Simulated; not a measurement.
## Electronic structure of Li···C2H6O (SMILES [Li+].COC) (charge +1) in real space

The calculation's input:

```
crystal:
  periodic: [false, false, false]
  atoms:
    - {symbol: Li, position_ang: [-0.104146, -0.279943, -2.228613]}
    - {symbol: C, position_ang: [-1.082530, 0.405153, 0.299018]}
    - {symbol: O, position_ang: [0.051268, 0.138425, 1.050598]}
    - {symbol: C, position_ang: [1.110074, -0.331030, 0.288989]}
    - {symbol: H, position_ang: [-0.894702, 1.207044, -0.447195]}
    - {symbol: H, position_ang: [-1.873399, 0.766553, 0.954520]}
    - {symbol: H, position_ang: [-1.468298, -0.513253, -0.192886]}
    - {symbol: H, position_ang: [1.438125, 0.423808, -0.457833]}
    - {symbol: H, position_ang: [1.964136, -0.521986, 0.936971]}
    - {symbol: H, position_ang: [0.859370, -1.294771, -0.203569]}
basis:
  gaussian: {orbitals: "def2-TZVPPD.json"}
total_charge: 1
hamiltonian: {xc: pbe0, dispersion: d4}
output: {orbitals: {seedname: orbitals}}
```

Command:

```sh
dft run in.yaml --threads 4 --pin off --events-out ev --progress --plain --max-ram 9574MiB
```

Geometry: PBE0-D4/def2-TZVP.

These are results of RKS PBE0-D4/def2-TZVPPD, not measurements.

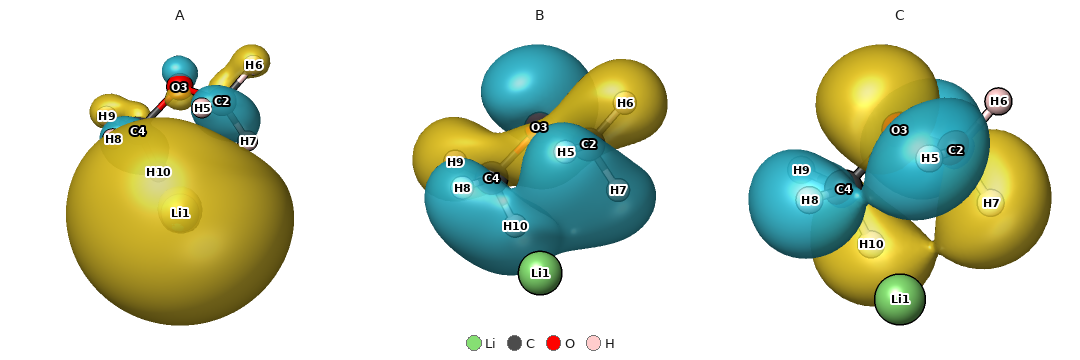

Figure 1. Three frontier orbitals at ±0.06 Å⁻³ᐟ² (yellow and cyan are the two phases), in no order.

Which picture is the HOMO−1, the HOMO and the LUMO?

Answer. B is the HOMO−1 (−13.98 eV). It lies mainly on O3 (about 50 %), C2 (about 15 %) and C4 (about 15 %). C is the HOMO (−12.39 eV). Its weight (Hirshfeld) is mainly on O3 (about 60 %), C2 (about 10 %) and C4 (about 10 %). A is the LUMO (−6.06 eV). It lies mainly on Li1 (about 80 %).

What is the HOMO–LUMO gap?

Answer. 6.33 eV between the orbital energies.

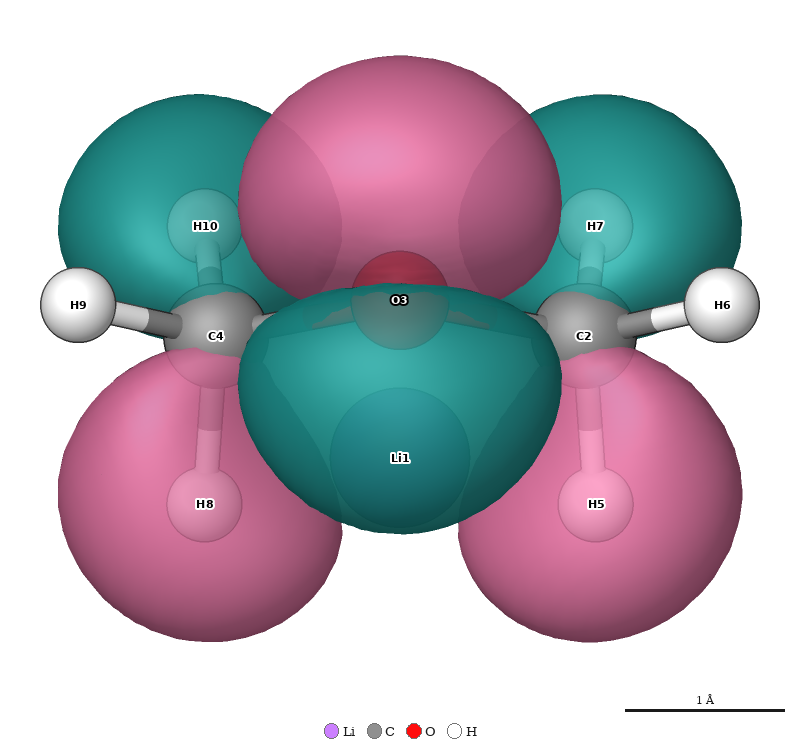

Figure 2. One frontier orbital at ±0.08 Å⁻³ᐟ² (teal and pink are the two phases), seen from one side.

Which orbital is it: HOMO or LUMO?

Answer. The HOMO, at −12.39 eV. It lies mainly on O3 (about 60 %), C2 (about 10 %) and C4 (about 10 %).

Cost: the PBE0-D4/def2-TZVPPD run behind this (10 atoms in its input) needed 0.7 s of wall time on 4 threads of AMD EPYC 9R45. The host was shared, and the program was a development build.
